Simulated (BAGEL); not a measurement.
**GaCl3 (gallium trichloride (monomer)): HF/STO-3G (density fitting with qzvpp-jkfit)**

Aim: the vertical ionisation energy of GaCl3 (gallium trichloride (monomer)) at HF/STO-3G (density fitting with qzvpp-jkfit), from 2 runs. 

The calculation is run with BAGEL 1.2.2.

1 further run of the same task is left out (it didn't finish).

## Step 1: Starting point

GaCl3 has 4 atoms, charge 0, and is taken as a singlet. SMILES: `[Cl][Ga]([Cl])[Cl]`. Geometry: relaxed at PBE0-D4/def2-TZVP.

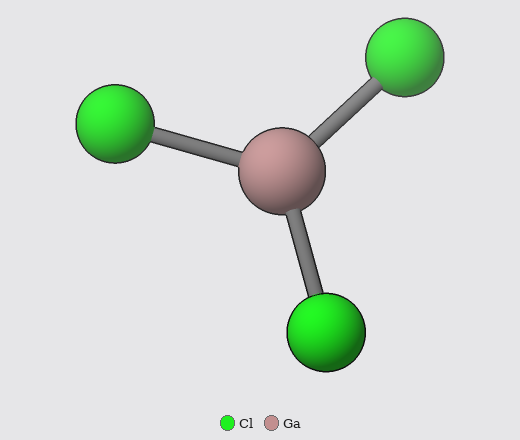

The structure, seen from a chosen angle (chlorine green, gallium pink).

## Step 2: The energy at HF/STO-3G (density fitting with qzvpp-jkfit)

The input, calc.json:

```json
{ "bagel" : [

{
  "title" : "molecule",
  "basis" : "sto-3g",
  "df_basis" : "qzvpp-jkfit",
  "angstrom" : true,
  "geometry" : [
    { "atom" : "Cl", "xyz" : [    0.866700,    0.371400,    1.887500 ] },
    { "atom" : "Ga", "xyz" : [    0.013800,   -0.015100,   -0.005100 ] },
    { "atom" : "Cl", "xyz" : [   -0.090300,   -1.995000,   -0.731600 ] },
    { "atom" : "Cl", "xyz" : [   -0.734700,    1.578300,   -1.171100 ] }
  ]
},
{ "title" : "hf" },
{ "title" : "print", "file" : "orbitals.molden", "orbitals" : true }

]}
```

The run is started by

```sh
$ BAGEL_NUM_THREADS=1 BAGEL calc.json > calc.out
```

Standard output:

```text
* using 1 threads per process

  ===============================================================
  ===============================================================

  *** Geometry ***

  { "atom" : "Cl", "xyz" : [      1.637826,      0.701844,      3.566858 ] },
  { "atom" : "Ga", "xyz" : [      0.026078,     -0.028535,     -0.009638 ] },
  { "atom" : "Cl", "xyz" : [     -0.170642,     -3.770004,     -1.382524 ] },
  { "atom" : "Cl", "xyz" : [     -1.388382,      2.982555,     -2.213058 ] },

  Number of auxiliary basis functions:      650

  Since a DF basis is specified, we compute 2- and 3-index integrals:
    o Being stored without compression. Storage requirement is 0.011 GB

  Number of basis functions:       45
  Number of electrons      :       82

    * METHOD: MOLECULE                             0.49

  *** RHF ***

  === Nuclear Repulsion ===
   521.6581641124

      * DIIS with orbital gradients will be used.

  === RHF iteration (sto-3g) ===
      0      -3264.73934050          0.00861248           0.10
      1      -3264.82463907          0.00176500           0.07
      2      -3264.82827370          0.00041684           0.07
      3      -3264.82870915          0.00013879           0.07
      4      -3264.82877809          0.00005523           0.06
      5      -3264.82879013          0.00000741           0.06
      6      -3264.82879030          0.00000131           0.06
      7      -3264.82879030          0.00000017           0.09
      8      -3264.82879030          0.00000005           0.09
      9      -3264.82879030          0.00000001           0.09
     10      -3264.82879030          0.00000000           0.10
    * SCF iteration converged.

    * Permanent dipole moment:
           (    0.000221,     0.000002,     0.000094) a.u.

    * METHOD: HF                                   1.07

    * METHOD: PRINT                                0.00

  ===============================================================
```

Wall time 1.8 s (1 thread of Intel Xeon 6975P-C (Granite Rapids), shared host); peak memory 0.12 GiB.

## Step 3: The doublet cation, same level

The input, calc.json:

```json
{ "bagel": [

{
  "title": "molecule",
  "basis": "sto-3g",
  "df_basis": "qzvpp-jkfit",
  "angstrom": true,
  "geometry": [
    { "atom": "Cl", "xyz": [    0.866700,    0.371400,    1.887500 ] },
    { "atom": "Ga", "xyz": [    0.013800,   -0.015100,   -0.005100 ] },
    { "atom": "Cl", "xyz": [   -0.090300,   -1.995000,   -0.731600 ] },
    { "atom": "Cl", "xyz": [   -0.734700,    1.578300,   -1.171100 ] }
  ]
},
{ "title": "uhf", "charge": 1, "nopen": 1 },
{ "title": "print", "file": "orbitals.molden", "orbitals": true }

]}
```

The run is started by

```sh
$ BAGEL_NUM_THREADS=1 BAGEL calc.json > calc.out
```

Standard output:

```text
* using 1 threads per process

  ===============================================================
  ===============================================================

  *** Geometry ***

  { "atom" : "Cl", "xyz" : [      1.637826,      0.701844,      3.566858 ] },
  { "atom" : "Ga", "xyz" : [      0.026078,     -0.028535,     -0.009638 ] },
  { "atom" : "Cl", "xyz" : [     -0.170642,     -3.770004,     -1.382524 ] },
  { "atom" : "Cl", "xyz" : [     -1.388382,      2.982555,     -2.213058 ] },

  Number of auxiliary basis functions:      650

  Since a DF basis is specified, we compute 2- and 3-index integrals:
    o Being stored without compression. Storage requirement is 0.011 GB

  Number of basis functions:       45
  Number of electrons      :       82

    * METHOD: MOLECULE                             0.50

  *** Open-shell HF ***

  === Nuclear Repulsion ===
   521.6581641124

      * DIIS with orbital gradients will be used.

  === UHF iteration (sto-3g) ===
      0      -3264.11707000          0.04464437           0.23
      1      -3264.39454309          0.02427110           0.23
      2      -3264.53522224          0.01268087           0.22
      3      -3264.57305797          0.00417365           0.22
      4      -3264.58528454          0.00121830           0.22
      5      -3264.58608191          0.00017209           0.22
      6      -3264.58610872          0.00006418           0.22
      7      -3264.58611265          0.00001174           0.23
      8      -3264.58611379          0.00000410           0.22
      9      -3264.58611414          0.00000117           0.22
     10      -3264.58611423          0.00000081           0.19
     11      -3264.58611425          0.00000077           0.14
     12      -3264.58611425          0.00000076           0.12
     13      -3264.58611426          0.00000073           0.12
     14      -3264.58611426          0.00000062           0.12
     15      -3264.58611426          0.00000029           0.12
     16      -3264.58611426          0.00000010           0.13
     17      -3264.58611427          0.00000004           0.25
     18      -3264.58611427          0.00000002           0.24
     19      -3264.58611427          0.00000001           0.23
     20      -3264.58611427          0.00000001           0.24
    * SCF iteration converged.

    * S^2 (UHF) is 0.7505

    * Permanent dipole moment:
           (    0.010017,     0.000506,     0.020851) a.u.

    * METHOD: UHF                                  4.38

    * METHOD: PRINT                                0.00

  ===============================================================
```

Run time: 5.4 s. Hardware: 1 thread of Intel Xeon 6975P-C (Granite Rapids), shared host; peak memory 0.12 GiB.

## Step 4: Outcome

Level: HF/STO-3G (density fitting with qzvpp-jkfit).

| quantity | value |
| --- | --- |
| singlet GaCl3: total energy | -3264.82879 Eh |
| singlet GaCl3: dipole moment | 0.00 D |
| singlet GaCl3: HOMO energy | -10.53 eV |
| singlet GaCl3: LUMO energy | 3.27 eV |
| singlet GaCl3: HOMO–LUMO gap | 13.80 eV |
| doublet cation: total energy | -3264.58611 Eh |
| doublet cation: ⟨S²⟩ | 0.750 |
| vertical ionisation energy (to the doublet cation), in doubt | 6.604 eV |

What this shows: Removing an electron at fixed nuclei costs 6.60 eV (637 kJ/mol). −ε(HOMO) before ionisation, 10.53 eV, is 3.92 eV above this ionisation energy. This value lies far from the orbital energy or is too small for a neutral ground state: the hole may sit in another orbital, or the first species is not in its lowest state. In a minimal basis such a difference can be off by several eV, whatever the method.
